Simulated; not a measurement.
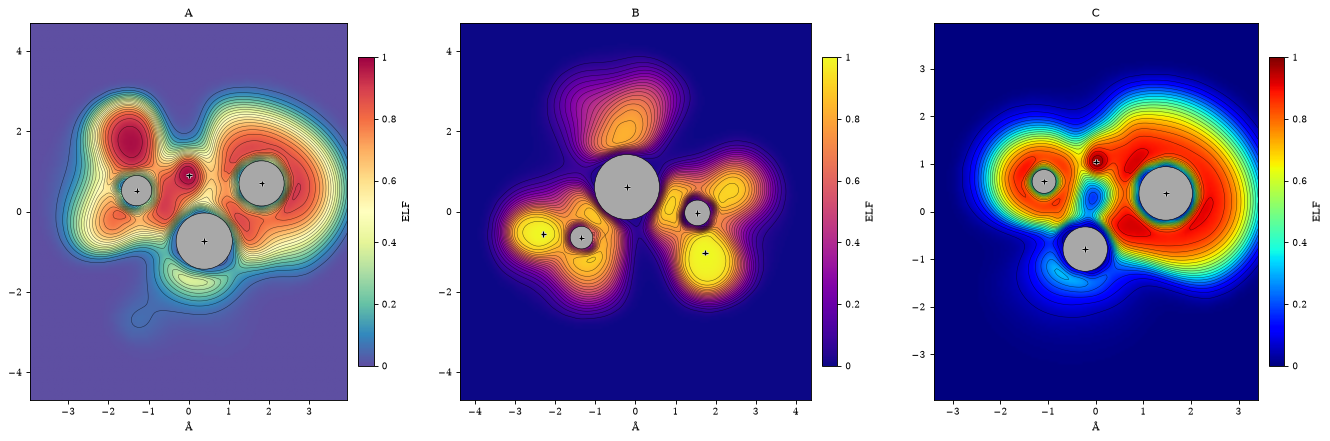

The ELF of 3 systems, each on a plane through atoms (crosses mark nuclei in the plane; grey discs cover the cores).

Theory: RKS PBE0-D4/def2-TZVPP.

System 1: BFH4O2S, the plane of atoms F2, H5 and S6. A transition-state structure; geometry: PBE0-D4/def2-TZVP.

```yaml
atoms:
  - { symbol: B, position_ang: [-0.2073, -0.0688, 0.2739] }
  - { symbol: F, position_ang: [0.0662, 1.4957, -0.2270] }
  - { symbol: O, position_ang: [-1.5628, -0.2451, 0.3947] }
  - { symbol: O, position_ang: [0.6241, -0.3847, 1.3128] }
  - { symbol: H, position_ang: [0.5237, 0.9034, -1.1250] }
  - { symbol: S, position_ang: [0.6384, -0.6569, -1.5072] }
  - { symbol: H, position_ang: [-2.0925, 0.1817, -0.2796] }
  - { symbol: H, position_ang: [0.1412, -0.4520, 2.1406] }
  - { symbol: H, position_ang: [1.8691, -0.7733, -0.9832] }
```

System 2: AlH6NO2, the plane of atoms Al1, N6 and H9. A transition-state structure; geometry: PBE0-D4/def2-TZVP.

```xyz
10

Al    0.2891    0.0649   -0.2773
H    -0.2438   -1.6594   -0.1458
O    -0.2808    0.6884   -1.7496
O     1.8569    0.1890    0.3614
H    -0.7873   -1.1198    0.5322
N    -1.0156    0.1385    1.0611
H     0.2069    0.7442   -2.5667
H     2.6718    0.1681   -0.1326
H    -1.9310    0.5293    0.8835
H    -0.7663    0.2569    2.0338
```

System 3: C2H8SSi, the plane of atoms Si1, C2 and H4. A transition-state structure; geometry: PBE0-D4/def2-TZVP.

```xyz
12

Si   -0.7414    0.4730   -0.0490
C     1.3346    0.5341   -0.3745
S    -1.3382    0.8018   -1.9586
H     0.3566    0.7350   -1.2924
H    -0.8708    1.5571    0.9625
C    -0.9180   -1.1810    0.7747
H     1.9198    1.1235   -1.0897
H     1.5113    1.0052    0.5967
H     1.6830   -0.4970   -0.3905
H    -0.3195   -1.2542    1.6857
H    -0.6469   -1.9855    0.0894
H    -1.9704   -1.3120    1.0457
```

### Which map belongs to which system?

Panel A is system 3, C2H8SSi: the plane holds Si, C, S and H. Si–S (2.03 Å): the ELF peaks at about 0.85 between the atoms: a covalent bond. Panel B is system 2, AlH6NO2: the plane holds Al, O, N and H. Al–O (1.70 Å): the ELF peaks at about 0.90 in the valence shell of O, 0.6 Å from its nucleus, and is about 0.40 at the midpoint. Panel C is system 1, BFH4O2S: the plane holds B, F, H and S. F2···H5 (1.17 Å): the ELF climbs to about 0.90 towards the hydrogen, whose own shell it is.

Cost: 3 timed runs behind this (PBE0-D4/def2-TZVPP; inputs of 9 to 12 atoms) took 1.6 to 2.6 s of wall time each, on 4 threads of various Arm Neoverse and Intel Xeon processors. Launch command: `dft run in.yaml --threads 4 --pin off --events-out ev --progress --plain --max-ram 9574MiB`. The hosts were shared with other jobs. The program was a development build.
